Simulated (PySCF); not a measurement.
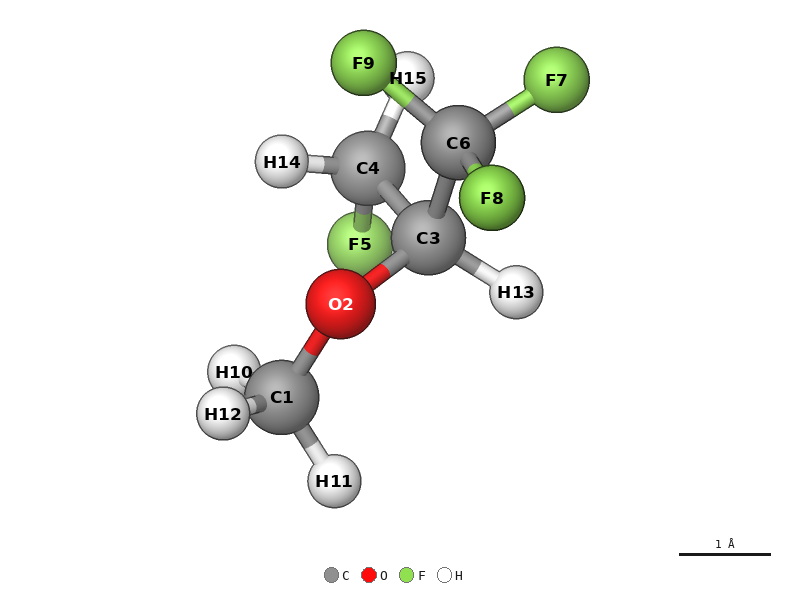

The view is orthographic, and the bar gives the scale. Geometry: a frame of a GFN2-xTB molecular-dynamics simulation, not a minimum.

Reconstruct the coordinates (Å) as seen: x to the right, y up, z towards the viewer, origin at the mean of the atomic positions.

```xyz
15
C4H6F4O
C   -1.05  -1.72   0.03
O   -0.40  -0.68   0.67
C    0.57   0.05  -0.04
C   -0.10   0.82  -1.08
F   -0.18  -0.02  -2.23
C    0.91   1.10   1.02
F    1.99   1.79   0.73
F    1.28   0.49   2.11
F   -0.14   1.98   1.13
H   -1.57  -1.43  -0.88
H   -0.46  -2.64  -0.24
H   -1.69  -1.89   0.88
H    1.55  -0.55  -0.24
H   -1.05   0.89  -0.58
H    0.34   1.81  -1.28
```

Time and hardware: the PBE0/pcSseg-1 NMR shielding run behind this (15 atoms in its input) needed 60 s of wall time on one thread (processor not recorded).
